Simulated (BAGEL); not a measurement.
# BNH4 (SMILES BN): levels of theory compared

We compute a comparison of 4 runs (HF/STO-3G, HF/3-21G, HF/def2-TZVPP, FCI/STO-3G) of BNH4. 

Program for the calculation: BAGEL 1.2.2.

13 further runs of the same task are left out: 13 set aside as unsound or not needed.

## 1. The system as given

The species is BNH4 (6 atoms), meant as a singlet with charge 0. SMILES: `BN`. One bond was lengthened or shortened from a relaxed shape.

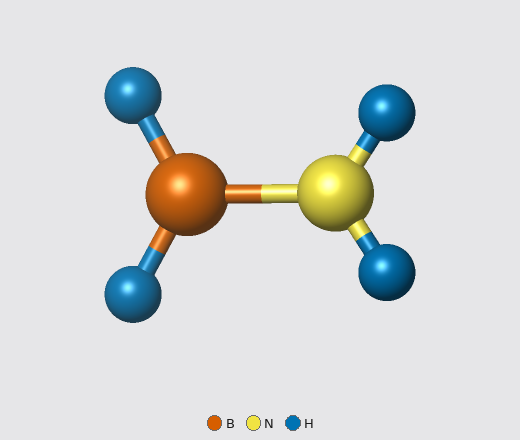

Viewed from a chosen angle; boron orange, nitrogen yellow, hydrogen blue.

## 2. A single-point energy at HF/STO-3G (density fitting with qzvpp-jkfit) (run 1)

File calc.json:

```json
{ "bagel" : [

{
  "title" : "molecule",
  "basis" : "sto-3g",
  "df_basis" : "qzvpp-jkfit",
  "angstrom" : true,
  "geometry" : [
    { "atom" : "B", "xyz" : [   -0.169352,   -0.883187,   -0.031061 ] },
    { "atom" : "N", "xyz" : [    0.146100,    0.677400,    0.010800 ] },
    { "atom" : "H", "xyz" : [    0.184648,   -1.571587,    0.882039 ] },
    { "atom" : "H", "xyz" : [   -0.753152,   -1.332287,   -0.974661 ] },
    { "atom" : "H", "xyz" : [   -0.121600,    1.313700,   -0.720800 ] },
    { "atom" : "H", "xyz" : [    0.632000,    1.121400,    0.771300 ] }
  ]
},
{
  "title" : "hf"
},
{
  "title" : "print",
  "file" : "orbitals.molden",
  "orbitals" : true
}

]}
```

On the command line:

```bash
BAGEL_NUM_THREADS=1 BAGEL calc.json > calc.out
```

Output:

```text
* using 1 threads per process

  ===============================================================
  ===============================================================

  *** Geometry ***

  { "atom" : "B", "xyz" : [     -0.320029,     -1.668982,     -0.058697 ] },
  { "atom" : "N", "xyz" : [      0.276089,      1.280100,      0.020409 ] },
  { "atom" : "H", "xyz" : [      0.348934,     -2.969869,      1.666812 ] },
  { "atom" : "H", "xyz" : [     -1.423251,     -2.517658,     -1.841842 ] },
  { "atom" : "H", "xyz" : [     -0.229791,      2.482533,     -1.362115 ] },
  { "atom" : "H", "xyz" : [      1.194307,      2.119139,      1.457546 ] },

  Number of auxiliary basis functions:      224

  Since a DF basis is specified, we compute 2- and 3-index integrals:
    o Being stored without compression. Storage requirement is 0.000 GB

  Number of basis functions:       14
  Number of electrons      :       16

    * METHOD: MOLECULE                             0.03

  *** RHF ***

  === Nuclear Repulsion ===
    30.0578892934

      * DIIS with orbital gradients will be used.

  === RHF iteration (sto-3g) ===
      0        -80.39299066          0.02245236           0.00
      1        -80.42365043          0.00792619           0.00
      2        -80.42737625          0.00199465           0.00
      3        -80.42772949          0.00029561           0.00
      4        -80.42774327          0.00005976           0.00
      5        -80.42774378          0.00000804           0.00
      6        -80.42774379          0.00000087           0.00
      7        -80.42774379          0.00000014           0.00
      8        -80.42774379          0.00000002           0.00
      9        -80.42774379          0.00000001           0.00
    * SCF iteration converged.

    * Permanent dipole moment:
           (   -0.072027,    -0.356928,    -0.009582) a.u.

    * METHOD: HF                                   0.04

    * METHOD: PRINT                                0.00

  ===============================================================
```

Run time: 0.2 s. Hardware: 1 thread of Arm Neoverse V1, shared host.

## 3. A single-point energy at HF/3-21G (density fitting with qzvpp-jkfit) (run 2)

File calc.json:

```json
{ "bagel" : [

{
  "title" : "molecule",
  "basis" : "3-21g",
  "df_basis" : "qzvpp-jkfit",
  "angstrom" : true,
  "geometry" : [
    { "atom" : "B", "xyz" : [      -0.169352,      -0.883187,      -0.031061 ] },
    { "atom" : "N", "xyz" : [       0.146100,       0.677400,       0.010800 ] },
    { "atom" : "H", "xyz" : [       0.184648,      -1.571587,       0.882039 ] },
    { "atom" : "H", "xyz" : [      -0.753152,      -1.332287,      -0.974661 ] },
    { "atom" : "H", "xyz" : [      -0.121600,       1.313700,      -0.720800 ] },
    { "atom" : "H", "xyz" : [       0.632000,       1.121400,       0.771300 ] }
  ]
},

{ "title" : "hf" },

{ "title" : "print", "file" : "orbitals.molden", "orbitals" : true }

]}
```

On the command line:

```bash
BAGEL_NUM_THREADS=1 BAGEL calc.json > calc.out
```

Output:

```text
* using 1 threads per process

  ===============================================================
  ===============================================================

  *** Geometry ***

  { "atom" : "B", "xyz" : [     -0.320029,     -1.668982,     -0.058697 ] },
  { "atom" : "N", "xyz" : [      0.276089,      1.280100,      0.020409 ] },
  { "atom" : "H", "xyz" : [      0.348934,     -2.969869,      1.666812 ] },
  { "atom" : "H", "xyz" : [     -1.423251,     -2.517658,     -1.841842 ] },
  { "atom" : "H", "xyz" : [     -0.229791,      2.482533,     -1.362115 ] },
  { "atom" : "H", "xyz" : [      1.194307,      2.119139,      1.457546 ] },

  Number of auxiliary basis functions:      224

  Since a DF basis is specified, we compute 2- and 3-index integrals:
    o Being stored without compression. Storage requirement is 0.001 GB

  Number of basis functions:       26
  Number of electrons      :       16

    * METHOD: MOLECULE                             0.03

  *** RHF ***

  === Nuclear Repulsion ===
    30.0578892934

      * DIIS with orbital gradients will be used.

  === RHF iteration (3-21g) ===
      0        -80.93982781          0.04185209           0.00
      1        -80.99733234          0.02297021           0.00
      2        -81.01973214          0.00287288           0.00
      3        -81.02030203          0.00022304           0.00
      4        -81.02030846          0.00005193           0.00
      5        -81.02030889          0.00001638           0.00
      6        -81.02030894          0.00000744           0.00
      7        -81.02030895          0.00000067           0.00
      8        -81.02030895          0.00000030           0.00
      9        -81.02030895          0.00000006           0.00
     10        -81.02030895          0.00000001           0.00
    * SCF iteration converged.

    * Permanent dipole moment:
           (   -0.099581,    -0.493363,    -0.013222) a.u.

    * METHOD: HF                                   0.06

    * METHOD: PRINT                                0.00

  ===============================================================
```

Run time: 0.22 s. Hardware: 1 thread of Arm Neoverse V1, shared host.

## 4. A single-point energy at HF/def2-TZVPP (density fitting with qzvpp-jkfit) (run 3)

File input.json:

```json
{ "bagel" : [

{
  "title" : "molecule",
  "basis" : "tzvpp",
  "df_basis" : "qzvpp-jkfit",
  "angstrom" : true,
  "geometry" : [
    { "atom" : "B", "xyz" : [      -0.169352,      -0.883187,      -0.031061 ] },
    { "atom" : "N", "xyz" : [       0.146100,       0.677400,       0.010800 ] },
    { "atom" : "H", "xyz" : [       0.184648,      -1.571587,       0.882039 ] },
    { "atom" : "H", "xyz" : [      -0.753152,      -1.332287,      -0.974661 ] },
    { "atom" : "H", "xyz" : [      -0.121600,       1.313700,      -0.720800 ] },
    { "atom" : "H", "xyz" : [       0.632000,       1.121400,       0.771300 ] }
  ]
},

{
  "title" : "hf"
},

{
  "title" : "print",
  "file" : "orbitals.molden",
  "orbitals" : true
}

]}
```

On the command line:

```bash
BAGEL_NUM_THREADS=1 BAGEL input.json > input.out
```

Output:

```text
* using 1 threads per process

  ===============================================================
  ===============================================================

  *** Geometry ***

  { "atom" : "B", "xyz" : [     -0.320029,     -1.668982,     -0.058697 ] },
  { "atom" : "N", "xyz" : [      0.276089,      1.280100,      0.020409 ] },
  { "atom" : "H", "xyz" : [      0.348934,     -2.969869,      1.666812 ] },
  { "atom" : "H", "xyz" : [     -1.423251,     -2.517658,     -1.841842 ] },
  { "atom" : "H", "xyz" : [     -0.229791,      2.482533,     -1.362115 ] },
  { "atom" : "H", "xyz" : [      1.194307,      2.119139,      1.457546 ] },

  Number of auxiliary basis functions:      224

  Since a DF basis is specified, we compute 2- and 3-index integrals:
    o Being stored without compression. Storage requirement is 0.025 GB

  Number of basis functions:      118
  Number of electrons      :       16

    * METHOD: MOLECULE                             0.09

  *** RHF ***

  === Nuclear Repulsion ===
    30.0578892934

      * DIIS with orbital gradients will be used.

  === RHF iteration (tzvpp) ===
      0        -81.35605321          0.02126125           0.01
      1        -81.44763358          0.01398148           0.02
      2        -81.50334993          0.00160457           0.02
      3        -81.50454198          0.00015709           0.02
      4        -81.50455430          0.00003980           0.02
      5        -81.50455513          0.00001006           0.02
      6        -81.50455523          0.00000381           0.02
      7        -81.50455525          0.00000100           0.02
      8        -81.50455525          0.00000049           0.02
      9        -81.50455525          0.00000009           0.02
     10        -81.50455525          0.00000002           0.02
     11        -81.50455525          0.00000001           0.02
    * SCF iteration converged.

    * Permanent dipole moment:
           (   -0.064481,    -0.319578,    -0.008548) a.u.

    * METHOD: HF                                   0.30

    * METHOD: PRINT                                0.04

  ===============================================================
```

Run time: 0.56 s. Hardware: 1 thread of Arm Neoverse V1, shared host.

## 5. A single-point energy at FCI/STO-3G (density fitting with qzvpp-jkfit) (run 4)

File calc.json:

```json
{ "bagel": [

{
  "title": "molecule",
  "basis": "sto-3g",
  "df_basis": "qzvpp-jkfit",
  "angstrom": "true",
  "geometry": [
    { "atom": "B", "xyz": [   -0.169352,   -0.883187,   -0.031061 ] },
    { "atom": "N", "xyz": [    0.146100,    0.677400,    0.010800 ] },
    { "atom": "H", "xyz": [    0.184648,   -1.571587,    0.882039 ] },
    { "atom": "H", "xyz": [   -0.753152,   -1.332287,   -0.974661 ] },
    { "atom": "H", "xyz": [   -0.121600,    1.313700,   -0.720800 ] },
    { "atom": "H", "xyz": [    0.632000,    1.121400,    0.771300 ] }
  ]
},
{ "title": "hf" },
{ "title": "fci", "nstate": 1, "ncore": 2 }

]}
```

On the command line:

```bash
BAGEL_NUM_THREADS=1 BAGEL calc.json > calc.out
```

Output:

```text
* using 1 threads per process

  ===============================================================
  ===============================================================

  *** Geometry ***

  { "atom" : "B", "xyz" : [     -0.320029,     -1.668982,     -0.058697 ] },
  { "atom" : "N", "xyz" : [      0.276089,      1.280100,      0.020409 ] },
  { "atom" : "H", "xyz" : [      0.348934,     -2.969869,      1.666812 ] },
  { "atom" : "H", "xyz" : [     -1.423251,     -2.517658,     -1.841842 ] },
  { "atom" : "H", "xyz" : [     -0.229791,      2.482533,     -1.362115 ] },
  { "atom" : "H", "xyz" : [      1.194307,      2.119139,      1.457546 ] },

  Number of auxiliary basis functions:      224

[... 21 lines left out ...]
    * SCF iteration converged.
[... 1 line left out ...]
    * Permanent dipole moment:
[... 8 lines left out ...]
  Performs exactly the same way as Knowles & Handy 1984 CPL

  o alpha-beta strings
      length:          1848
  o size of the space
      determinant space:  853776
      spin-adapted space: 226512

  o single displacement lists (alpha)
      length:         38808
  o single displacement lists (beta)
      length:         38808

     guess   0:   closed 111111......         open ............

  === FCI iteration ===

      0  0       -80.42774379     5.09e-04      1.26
      1  0       -80.53266678     2.26e-04      1.25
      2  0       -80.54804194     1.11e-04      1.25
[... 14 lines of this table left out ...]
     17  0 *     -80.55336672     7.86e-11      1.16

     * ci vector, state   0, <S^2> = -0.0000
       222222......     0.9511314939
       22222ba.....     0.0962310266
       22222ab.....     0.0962310266
       22222.2.....    -0.0886544032

    * METHOD: FCI                                 23.26

  ===============================================================
```

Run time: 24 s. Hardware: 1 thread of Arm Neoverse V1, shared host; peak memory 1.3 GiB.

## 6. Overview of the runs

| run | level | number of roots | frozen core orbitals | energy (Eh) | dipole moment (D) | HOMO energy (eV) | LUMO energy (eV) | wall time |
| --- | --- | --- | --- | --- | --- | --- | --- | --- |
| 1 | HF/STO-3G (density fitting with qzvpp-jkfit) | – | – | -80.427744 | 0.93 | -8.91 | 7.84 | 0.2 s |
| 2 | HF/3-21G (density fitting with qzvpp-jkfit) | – | – | -81.020309 | 1.28 | -10.80 | 3.77 | 0.22 s |
| 3 | HF/def2-TZVPP (density fitting with qzvpp-jkfit) | – | – | -81.504555 | 0.83 | -11.02 | 2.69 | 0.56 s |
| 4 | FCI/STO-3G (density fitting with qzvpp-jkfit) | 1 | 2 | -80.553367 | – | – | – | 24 s |

## 7. Results

| quantity | value |
| --- | --- |
| run 4: total energy | -80.55337 Eh |

What this shows: Against full CI in this basis: HF +125.6 mEh. Over runs 1, 2, 3 the dipole moment (its size) runs from 0.83 D (HF/def2-TZVPP) to 1.28 D (HF/3-21G). Over runs 1, 2, 3 the HOMO–LUMO gap runs from 13.70 eV (HF/def2-TZVPP) to 16.75 eV (HF/STO-3G). In runs 1, 4 the basis is minimal, so the values are rough. All runs together took 25 s, the longest 24 s.
